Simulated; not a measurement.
SiNH$_{5}$OF$_{2}$: several calculations on one system

**1. Relaxation**

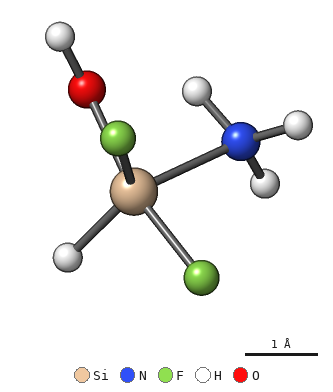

This is the input geometry for a relaxation of SiNH5OF2 (started from a transition state, displaced along its imaginary mode). A ball-and-stick model, seen at a tilt.

All numbers below come from an electronic-structure code, RKS PBE0-D4/def2-TZVP.

Input
```yaml
crystal:
  periodic: [false, false, false]
  atoms:
    - {symbol: Si, position_ang: [-0.777196, -0.176155, -0.187585]}
    - {symbol: N, position_ang: [1.125688, -0.257115, -0.221085]}
    - {symbol: F, position_ang: [-0.886312, -1.673593, -0.894799]}
    - {symbol: F, position_ang: [-1.392050, -0.675782, 1.211937]}
    - {symbol: H, position_ang: [-1.481007, 0.521488, -1.267915]}
    - {symbol: H, position_ang: [1.069168, 0.566522, 0.269677]}
    - {symbol: O, position_ang: [-0.228095, 1.386465, 0.544031]}
    - {symbol: H, position_ang: [1.543099, -0.201567, -1.144531]}
    - {symbol: H, position_ang: [1.502648, -1.079941, 0.243066]}
    - {symbol: H, position_ang: [-0.475943, 1.589478, 1.447206]}
basis:
  gaussian: {orbitals: def2-TZVP}
hamiltonian: {xc: pbe0, dispersion: d4}
relax: {f_tol: 0.005, max_steps: 200}
```

Command:
```bash
dft run in.yaml --threads 4 --pin off --events-out ev --progress --plain --max-ram 9574MiB
```

**Predict the outcome.**

F4 moves most after the best rigid fit: 1.37 Å. Largest moves by element: F 1.37 Å, H 1.11 Å, O 0.97 Å, N 0.37 Å, Si 0.23 Å. Near-neighbour distances that change, for instance: Si1–N2 1.905 → 2.129 Å, Si1–O7 1.811 → 1.653 Å, N2–H6 0.960 → 1.014 Å, Si1–F3 1.660 → 1.609 Å. Among the angles between lasting bonds that change: N2–Si1–F4 112.6° → 178.3°, F3–Si1–O7 166.1° → 117.4°, N2–Si1–H5 119.1° → 83.8°. The energy falls by 127.9 kJ/mol in 19 accepted moves (20 points after the start). The largest force component goes from 4.4 to 0.0018 eV/Å. The line search rejected the trial step at point 12 of the run, counted from 0. The run took 56 s on 4 threads of Arm Neoverse V1, on a shared host.

Step by step:

```tsv
step	E − E(0), kJ/mol	largest force component, eV/Å	note
0	0.00	4.3607	
1	-30.92	1.0096	
2	-43.27	2.0338	
3	-53.02	1.3844	
4	-59.65	0.8761	
5	-66.57	0.4278	
6	-73.31	0.6114	
7	-83.91	0.9139	
8	-97.91	0.9525	
9	-112.41	0.7599	
10	-124.16	0.5168	
11	-127.17	0.1731	
12	-126.83	0.1957	rejected
13	-127.43	0.2214	
14	-127.69	0.0261	
15	-127.77	0.1099	
16	-127.83	0.0561	
17	-127.86	0.0104	
18	-127.86	0.0042	
19	-127.86	0.0051	
20	-127.86	0.0018
```

The structure at the end:

```xyz
10

Si   -0.8287   -0.0851    0.0193
N     1.2228   -0.1221   -0.5490
F    -0.6451   -1.6831    0.0278
F    -2.3856   -0.0525    0.4992
H    -1.0194    0.5354   -1.3079
H     1.5678    0.8199   -0.6935
O    -0.1837    0.7627    1.2837
H     1.3731   -0.6627   -1.3931
H     1.7598   -0.5404    0.2032
H    -0.8610    1.0276    1.9104
```

After the run, drawn alike:

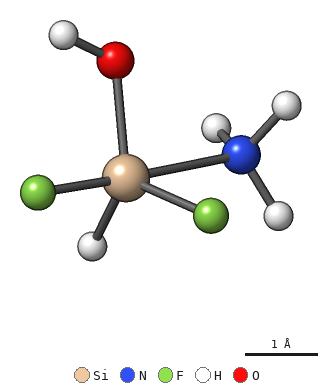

**2. Relaxation**

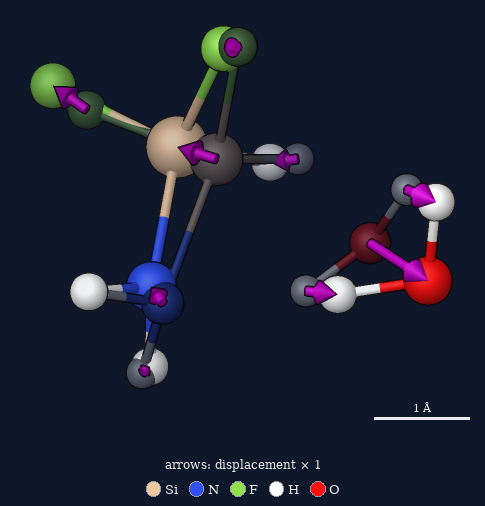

This is a relaxation of SiNH5OF2 (started from a transition state, displaced along its imaginary mode). The starting structure is drawn faded, the final one solid; purple arrows show the displacements, at their true length. The two geometries are superimposed by the best rigid fit.

Style: ball-and-stick. Shown at a tilt.

These are results of an electronic-structure code, RKS PBE0-D4/def2-TZVP, not measurements. Set-up: force threshold 0.005 eV/Å; at most 200 steps.

Describe the change and its energy.

Answer. The atom that moves furthest after the best rigid fit is the O atom (0.88 Å). By element the largest moves are O 0.88 Å, Si 0.49 Å, F 0.48 Å, H 0.44 Å, N 0.27 Å. Among the contacts that change: O–Si 2.074 → 3.432 Å, H–Si 2.079 → 2.800 Å, N–Si 1.788 → 1.700 Å, H–O 0.891 → 0.967 Å. Bond angles that change, for instance: N–Si–F 99.8° → 113.7°, N–Si–H 121.7° → 110.7°, H–O–H 114.6° → 104.7°. Over 20 accepted moves (25 points after the start) the energy falls by 20.3 kcal/mol. The largest force component goes from 6.1 to 0.0028 eV/Å. The line search rejected the trial steps at points 6, 9, 12, 23, 24 of the run, counted from 0. The forces were under the threshold at step 20 (counted from 0), but the run went on from there.

**3. Reaction**

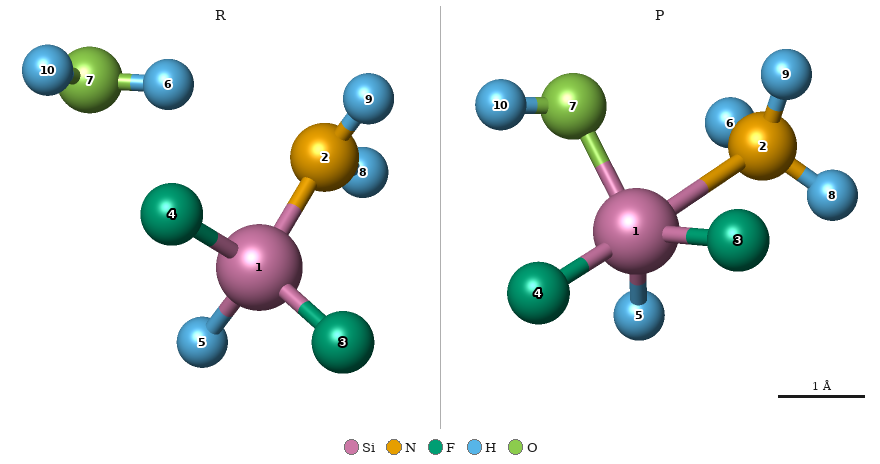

Reactant (R) and product (P) of one elementary step of SiNH₅OF₂. A ball-and-stick model, seen at a tilt.

Stationary points at PBE0-D4/def2-TZVP, single-point energies with B2PLYP, RPA@PBE, PBE-QIDH, B3LYP-D4 (def2-TZVPP where no basis is named). The energies are electronic, without zero-point or thermal terms, and both ends are the minima reached downhill from the saddle, with any fragments still in contact.

R:
```xyz
10

Si   -0.7503   -0.7684   -0.5141
N     0.9265   -0.5223   -0.3747
F    -1.1417   -2.1974   -1.0856
F    -1.3554   -0.7407    0.9525
H    -1.3562    0.2576   -1.3685
H     0.6986    1.3046    0.6885
O     0.3016    2.1353    0.9829
H     1.4355   -0.2048   -1.1863
H     1.4895   -1.1553    0.1743
H    -0.2481    1.8911    1.7309
```

P:
```xyz
10

Si   -0.8279   -0.0912    0.0240
N     1.2197   -0.1054   -0.5594
F    -0.6332   -1.6878    0.0075
F    -2.3815   -0.0767    0.5153
H    -1.0325    0.5474   -1.2926
H     1.5570    0.8411   -0.6925
O    -0.1797    0.7424    1.2961
H     1.3675   -0.6324   -1.4125
H     1.7650   -0.5309    0.1826
H    -0.8543    0.9933    1.9315
```

Q: Predict the saddle point between them and the barrier.

A: Counted by bonded pieces, R holds H₂O + SiH₃NF₂ and P holds SiH₅NOF₂. From R over the saddle to P, bonds form: Si1–O7 (3.43 → 1.94 → 1.65 Å), N2–H6 (2.13 → 1.27 → 1.01 Å). A bond breaks: H6–O7 (0.97 → 1.22 → 2.64 Å). Bonds that stay but change much: Si1–N2 (1.70 → 1.85 → 2.13 Å). The saddle has one imaginary mode, 1143i cm⁻¹. With B2PLYP the barrier is 20.9 kcal/mol from R and 34.5 kcal/mol from P, and P lies 13.6 kcal/mol below R.

```tsv
level	barrier from R (kcal/mol)	barrier from P (kcal/mol)	P less R (kcal/mol)
B2PLYP	20.9	34.5	−13.6
RPA@PBE	20.7	35.0	−14.3
PBE-QIDH	18.8	34.3	−15.5
B3LYP-D4	20.7	33.6	−12.9
```

Saddle geometry:

```xyz
10

Si   -0.7293   -0.2598   -0.2349
N     1.1158   -0.3065   -0.2416
F    -0.9221   -1.7264   -0.9181
F    -1.3670   -0.6468    1.1871
H    -1.4623    0.5179   -1.2442
H     0.8896    0.7765    0.3865
O    -0.1401    1.4161    0.5511
H     1.5420   -0.2293   -1.1578
H     1.5034   -1.1210    0.2198
H    -0.4300    1.5792    1.4521
```

The saddle point in the same view, with dashed sticks for the bonds that form or break:

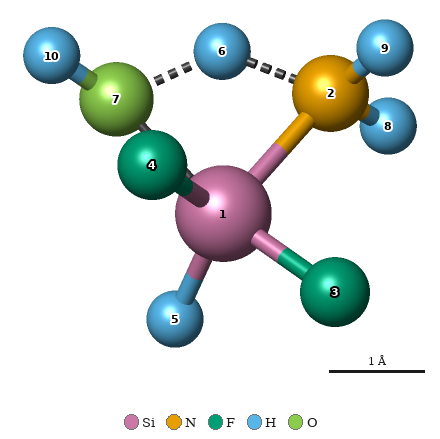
